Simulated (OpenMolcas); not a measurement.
# triplet SiH2, step by step

We compute a single-point energy (UHF/6-31G*), then the energy (CASSCF(2,2)/6-31G*), then the energy (CASPT2(2,2)/6-31G*), then the energy (SC-NEVPT2(2,2)/6-31G*), then a single-point energy (MRCI(2,2)/6-31G*) of triplet SiH2. 

The results are computed with OpenMolcas 26.06.

### 1 Starting point

SiH2 has 3 atoms, charge 0, and is taken as a triplet. SMILES of the parent species: `[SiH2]`. Geometry: relaxed at PBE0-D4/def2-TZVP. That shape belongs to the parent species and isn't relaxed for this state.

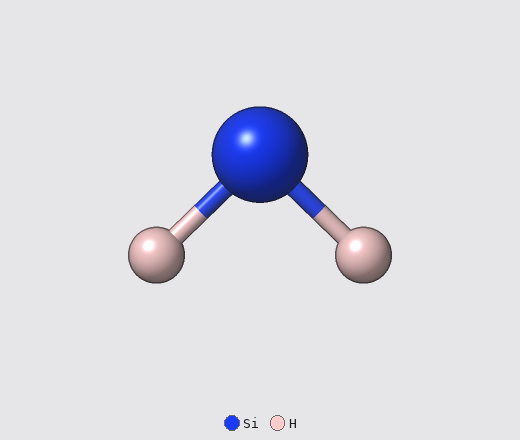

The structure, seen from a chosen angle (silicon blue, hydrogen pink).

### 2 A single-point energy at UHF/6-31G(d) (spherical functions) (run 1)

The input, mol.xyz:

```xyz
3

Si    -0.491200     0.468600    -0.213600
H      0.840300     0.578600     0.522500
H     -0.349100    -1.047200    -0.308900
```

The input, step1.inp:

```
&gateway
baslib=$CurrDir
coord=mol.xyz
basis=6-31Gs
group=NoSym
&seward
&scf
uhf
spin=3
scramble=0.25
prorbitals=1 1
```

The basis set 6-31G* is read from a file made from the Basis Set Exchange's data (not shown).

Launch:

```bash
$ export MOLCAS_MEM=1860
$ pymolcas step1.inp > step1.log
```

Log:

```text
--- Start Module: gateway ---
[...]
--- Stop Module: gateway /rc=_RC_ALL_IS_WELL_ ---
--- Start Module: seward ---
[...]
      Basis functions           22
--- Stop Module: seward /rc=_RC_ALL_IS_WELL_ ---
--- Start Module: scf ---
[...]
       Convergence after  16 Iterations
[...]
::    Total SCF energy                               -289.9746064642
[...]
      Total spin, S                                     1.0013557883
[...]
      Total electronic charge=   16.000000
      Total            charge=   -0.000000
[...]
      Dipole Moment (debye):
      Origin of the operator (angstrom)=   -0.4417    0.4214   -0.1921
                   X= -7.7140E-01               Y=  7.3596E-01               Z= -3.3544E-01           Total=  1.1177E+00
      Quadrupole Moment (debye*angstrom):
[...]
--- Stop Module: scf /rc=_RC_ALL_IS_WELL_ ---
[...]
```

Wall time 1.8 s (1 thread of Arm Neoverse V1, shared host); peak memory 0.37 GiB.

### 3 A single-point energy at CASSCF(2,2)/6-31G(d) (spherical functions) (run 2)

mol.xyz is that of step 2.

The input, step2.inp:

```
* H2Si CASSCF

&GATEWAY
 BASLIB = $CurrDir
 COORD = mol.xyz
 BASIS = 6-31Gs
 GROUP = NoSym

&SEWARD

&RASSCF
 FILEORB = $CurrDir/step1.UnaOrb
 SPIN = 3
 NACTEL = 2 0 0
 INACTIVE = 7
 RAS2 = 2
 ORBLISTING = Nothing
```

The basis set 6-31G* is read from a file made from the Basis Set Exchange's data (not shown).

Launch:

```bash
$ export MOLCAS_MEM=1860
$ pymolcas step2.inp > step2.log
```

Log:

```text
--- Start Module: gateway ---
[...]
--- Stop Module: gateway /rc=_RC_ALL_IS_WELL_ ---
--- Start Module: seward ---
[...]
      Basis functions           22
--- Stop Module: seward /rc=_RC_ALL_IS_WELL_ ---
--- Start Module: rasscf ---
[...]
      Number of active orbitals                  2
[...]
      Spin quantum number                      1.0
[...]
      Active orbitals                            2
[...]
      Number of CSFs                             1
[...]
      Number of root(s) required                 1
[...]
      Convergence after  7 iterations
[...]
      printout of CI-coefficients larger than  0.05 for root  1
      energy=    -289.973169
      conf/sym  11     Coeff  Weight
             1  uu   1.00000 1.00000
      Natural orbitals and occupation numbers for root  1
      sym 1:   1.000000   1.000000
      ************************************************************************************************************************
      *                                                    Final results                                                     *
[...]
::    RASSCF root number  1 Total energy:   -289.97316862
[...]
      Total electronic charge=   16.000000
      Total            charge=   -0.000000
[...]
      Dipole Moment (debye):
      Origin of the operator (angstrom)=   -0.4417    0.4214   -0.1921
                   X= -7.8052E-01               Y=  7.4465E-01               Z= -3.3940E-01           Total=  1.1309E+00
      Quadrupole Moment (debye*angstrom):
[...]
--- Stop Module: rasscf /rc=_RC_ALL_IS_WELL_ ---
[...]
```

Wall time 1.7 s (1 thread of Arm Neoverse V1, shared host); peak memory 0.37 GiB.

### 4 A single-point energy at CASPT2(2,2)/6-31G(d) (spherical functions) (run 3)

mol.xyz is that of step 3.

The input, step3.inp:

```
&GATEWAY
  BasLib = $CurrDir
  Coord = mol.xyz
  Basis = 6-31Gs
  Group = NoSym

&SEWARD

&RASSCF
  FileOrb = $CurrDir/step2.RasOrb
  Spin = 3
  Nactel = 2 0 0
  Inactive = 7
  Ras2 = 2
  OrbListing = Nothing

&CASPT2
  Imaginary = 0.1
  Frozen = 5
```

The basis set 6-31G* is read from a file made from the Basis Set Exchange's data (not shown).

Launch:

```bash
$ export MOLCAS_MEM=1860
$ pymolcas step3.inp > step3.log
```

Log:

```text
--- Start Module: gateway ---
[...]
--- Stop Module: gateway /rc=_RC_ALL_IS_WELL_ ---
[...]
      Basis functions           22
[...]
--- Start Module: rasscf ---
[...]
      Number of active orbitals                  2
[...]
      Spin quantum number                      1.0
[...]
      Active orbitals                            2
[...]
      Number of CSFs                             1
[...]
      Number of root(s) required                 1
[...]
      Convergence after  4 iterations
[...]
      printout of CI-coefficients larger than  0.05 for root  1
      energy=    -289.973169
      conf/sym  11     Coeff  Weight
             1  uu   1.00000 1.00000
      Natural orbitals and occupation numbers for root  1
      sym 1:   1.000000   1.000000
      ************************************************************************************************************************
      *                                                    Final results                                                     *
[...]
::    RASSCF root number  1 Total energy:   -289.97316862
[...]
      Total electronic charge=   16.000000
      Total            charge=   -0.000000
[...]
      Dipole Moment (debye):
      Origin of the operator (angstrom)=   -0.4417    0.4214   -0.1921
                   X= -7.8051E-01               Y=  7.4464E-01               Z= -3.3940E-01           Total=  1.1309E+00
      Quadrupole Moment (debye*angstrom):
[...]
--- Stop Module: rasscf /rc=_RC_ALL_IS_WELL_ ---
--- Start Module: caspt2 ---
[...]
 ###    WARNING: User changed nr of frozen orbitals.                         ###
 ###############################################################################
[...]
      E2 (Variational):          -0.0565883274
      Total energy:            -290.0297569452
[...]
      Reference weight:           0.97185
[...]
::    CASPT2 Root  1     Total energy:   -290.02975695
[...]
--- Stop Module: caspt2 /rc=_RC_ALL_IS_WELL_ ---
[...]
```

Run time: 1.8 s. Hardware: 1 thread of Arm Neoverse V1, shared host; peak memory 0.37 GiB.

### 5 The energy at SC-NEVPT2(2,2)/6-31G(d) (spherical functions) (run 4)

mol.xyz is that of step 4.

The input, step4.input:

```
&GATEWAY
 BasLib=$CurrDir
 Coord=mol.xyz
 Basis=6-31Gs
 Group=NoSym

&SEWARD

&RASSCF
 FileOrb=$CurrDir/step2.RasOrb
 Spin=3
 Nactel=2 0 0
 Inactive=7
 Ras2=2
 OrbListing=Nothing

&CASPT2
 SC-NEVPT2
 Frozen=5
```

The basis set 6-31G* is read from a file made from the Basis Set Exchange's data (not shown).

Launch:

```bash
$ export MOLCAS_MEM=1860
$ pymolcas step4.input > step4.log
```

Log:

```text
--- Start Module: gateway ---

                                              &GATEWAY

                       available to each process: 1.9 GB of memory, 1 thread

 Basis Set     1 Label: SI.6-31GS
 Basis set is read from library:.
 basistype.tbl is not found

 Basis Set     2 Label: H.6-31GS
 Basis set is read from library:.
 basistype.tbl is not found

++    Symmetry information:
      ---------------------

                    Character Table for C1

                             E
                    a        1  x, y, xy, Rz, z, xz, Ry, yz, Rx, I
--

++    Basis set information:
      ----------------------

      Basis set label: SI.6-31GS.........

[... 178 lines left out ...]
                                         RASSCF iterations: Energy and convergence statistics
[... 19 lines left out ...]
      printout of CI-coefficients larger than  0.05 for root  1
[... 4 lines left out ...]
      Natural orbitals and occupation numbers for root  1
[... 10 lines left out ...]
      RASSCF energy for state  1                   -289.97316862
[... 13 lines left out ...]
      Von Neumann Entropy (Root   1) =  1.00000
[... 57 lines left out ...]
      Spin density orbitals for root   1 are written to the SPDORB.1 file
[... 74 lines left out ...]
 Compute H0 matrices for state    1
[... 4 lines left out ...]
********************************************************************************
  NEVPT2 EQUATION SOLUTION
--------------------------------------------------------------------------------
 ###############################################################################
 ###    Location: AixRd                                                      ###
 ###    File: LUCIEX                                                         ###
 ###    Premature abort while reading buffer from disk                       ###
 ###    End of file reached                                                  ###
 ###############################################################################
 ###############################################################################

--- Stop Module: caspt2 /rc=-6 ---

.########################.
.# Non-zero return code #.
.########################.

    Timing: Wall=1.49 User=1.12 System=0.35
```

Wall time 1.7 s (1 thread of Arm Neoverse V1, shared host); peak memory 0.37 GiB.

The job broke off with an error.

### 6 The energy at MRCI(2,2)/6-31G(d) (spherical functions) (run 5)

mol.xyz is that of step 5.

The input, step5.input:

```
* H2Si MRCI

&gateway
  baslib
  $CurrDir
  coord
  mol.xyz
  basis
  6-31Gs
  group
  NoSym

&seward

&rasscf
  fileorb
  $CurrDir/step2.RasOrb
  spin
  3
  nactel
  2 0 0
  inactive
  7
  ras2
  2
  orblisting
  Nothing

&motra
  lumorb
  frozen
  5

&guga
  electrons
  6
  spin
  3
  inactive
  2
  active
  2
  ciall
  1

&mrci
  sdci
```

The basis set 6-31G* is read from a file made from the Basis Set Exchange's data (not shown).

Launch:

```bash
$ export MOLCAS_MEM=1860
$ pymolcas step5.input > step5.log
```

Log:

```text
--- Start Module: gateway ---
[...]
--- Stop Module: gateway /rc=_RC_ALL_IS_WELL_ ---
[...]
      Basis functions           22
[...]
      Number of active orbitals                  2
[...]
      Spin quantum number                      1.0
[...]
      Active orbitals                            2
[...]
      Number of CSFs                             1
[...]
      Number of root(s) required                 1
[...]
      Convergence after  4 iterations
[...]
      printout of CI-coefficients larger than  0.05 for root  1
      energy=    -289.973169
      conf/sym  11     Coeff  Weight
             1  uu   1.00000 1.00000
      Natural orbitals and occupation numbers for root  1
      sym 1:   1.000000   1.000000
      ************************************************************************************************************************
      *                                                    Final results                                                     *
[...]
::    RASSCF root number  1 Total energy:   -289.97316862
[...]
      Dipole Moment (debye):
      Origin of the operator (angstrom)=   -0.4417    0.4214   -0.1921
                   X= -7.8051E-01               Y=  7.4464E-01               Z= -3.3940E-01           Total=  1.1309E+00
      Quadrupole Moment (debye*angstrom):
[...]
      *** WARNING: Default frozen orbitals is overwritten by user input.
      *** Default values:   2
[...]
--- Start Module: guga ---
[...]
--- Stop Module: guga /rc=_RC_ALL_IS_WELL_ ---
--- Start Module: mrci ---
[...]
       (But an ACPF correction will be computed)
       USE THE DEFAULT ACPF G-VALUE GFAC=  0.33333333333333331
[...]
                      CI ENERGY:  -290.04778766
[...]
                ACPF CORRECTION:    -0.00284246
[...]
      Total electronic charge=   16.000000
      Total            charge=   -0.000000
[...]
     ACPF CORRECTION:     -0.00284246
[...]
  CI State   1     Total energy:   -290.04778766     QDav:     -0.00434648     QACPF:     -0.00284246
[...]
--- Stop Module: mrci /rc=_RC_ALL_IS_WELL_ ---
[...]
```

Run time: 1.8 s. Hardware: 1 thread of Arm Neoverse V1, shared host; peak memory 0.37 GiB.

### 7 What came out

| quantity | value |
| --- | --- |
| run 1, UHF/6-31G*: total energy | -289.97461 Eh |
| run 1, UHF/6-31G*: dipole moment | 1.12 D |
| run 1, UHF/6-31G*: HOMO energy (highest over α and β) | -8.42 eV |
| run 1, UHF/6-31G*: LUMO energy (lowest over α and β) | -0.14 eV |
| run 1, UHF/6-31G*: ⟨S²⟩ | 2.004 |
| run 2, CASSCF(2,2)/6-31G*: total energy | -289.97317 Eh |
| run 2, CASSCF(2,2)/6-31G*: dipole moment (CASSCF density) | 1.13 D |
| run 3, CASPT2(2,2)/6-31G*: total energy | -290.02976 Eh |
| run 3, CASPT2(2,2)/6-31G*: dipole moment (CASSCF density) | 1.13 D |
| run 5, MRCI(2,2)/6-31G*: total energy | -290.04779 Eh |
| run 5, MRCI(2,2)/6-31G*: dipole moment (CASSCF density) | 1.13 D |
| run 4, SC-NEVPT2(2,2)/6-31G* | no result (crashed) |

In words: Mulliken charges (run 2, CASSCF(2,2)/6-31G*) run from -0.08 on H2 to +0.17 on Si1; they depend strongly on the basis. Mulliken charges (run 3, CASPT2(2,2)/6-31G*) of the CASSCF density run from -0.08 on H2 to +0.17 on Si1; they depend strongly on the basis. 1 of the 5 runs did not end normally.
